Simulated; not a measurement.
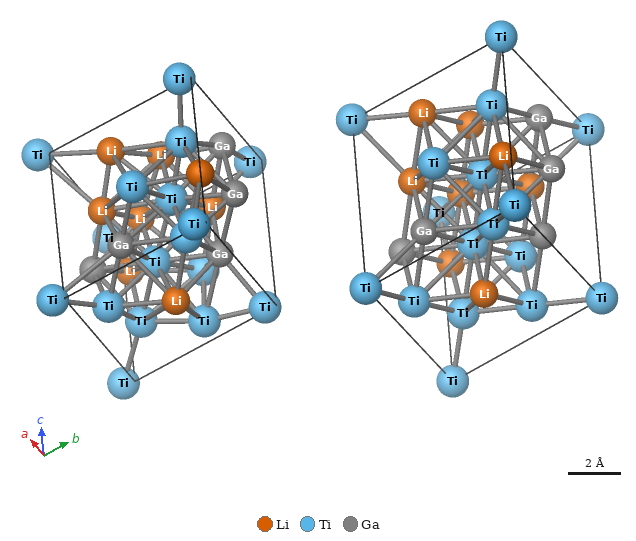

Two geometries of crystalline Li7Ti9Ga4 (a generated structure, set up in P1) (coarse preliminary run), drawn at one scale. One is the start of a relaxation, the other its converged end. The picture is a ball-and-stick view of the cell of the calculation, reduced to other axes, seen from a free direction. Lengths and directions refer to the drawn axes.

These are results of DFT r2SCAN, scalar-relativistic, plane waves, PAW, not measurements. Set-up: plane-wave cutoff 500 eV; k-point mesh 2 × 2 × 2; occupations gaussian; smearing width 0.1 eV; mesh shifted by (0.5, 0.5, 0.5); no spin polarisation; cell and atoms relaxed; force threshold 0.04 eV/Å; at most 50 steps.

> Which one is relaxed?

The left one is the relaxed one. Case: elements placed on the bcc lattice at random. After 10 accepted moves (13 points after the start) the energy has fallen by 190 meV per atom. The largest force component goes from 1.2 to 0.022 eV/Å. Pressure: −8.43 GPa at the start and −0.04 GPa at the end. The line search rejected the trial steps at points 6, 9 of the run, counted from 0. At 1 point the geometry stayed and the basis and grid were re-selected for the new cell (energy shift of 0.4 meV per atom at most each time). A Ti atom moves most relative to the cell: 0.62 Å along [0 −3 1]. Largest moves by element: Ti 0.62 Å, Li 0.43 Å, Ga 0.32 Å. The volume changes by −14.0 %, with a 7.293 → 7.105 Å (−2.6 %), b 7.293 → 7.240 Å (−0.7 %), c 7.293 → 6.568 Å (−9.9 %), α 80.9° → 88.4°, β 80.9° → 88.9°, γ 80.9° → 72.6°. Among the contacts that change: Li–Ti 3.362 → 4.336 Å, Li–Li 3.368 → 2.434 Å, Ti–Ti 3.397 → 2.727 Å, Ga–Ti 3.397 → 2.733 Å. New near contacts form, among them: Ga–Ti (3.35 → 2.73 Å), Ga–Ti (3.36 → 2.76 Å), Li–Li (3.37 → 2.43 Å). The space group stays P1 (No. 1).

Limits of the set-up: the k-point mesh may be coarse for a cell with partly filled bands.

Run time: the r2SCAN cell relaxation behind this (20 atoms in its input) took 7.2 min of wall time on 4 threads of Arm Neoverse V2, with a peak memory of 1.7 GiB. Launch command: `dft run input.yaml --threads 4 --pin off --max-ram 9216MiB --backend cpu --events-out ev --progress --plain --runs-dir out`. The host was shared, so the time is rough. The program was a development build.
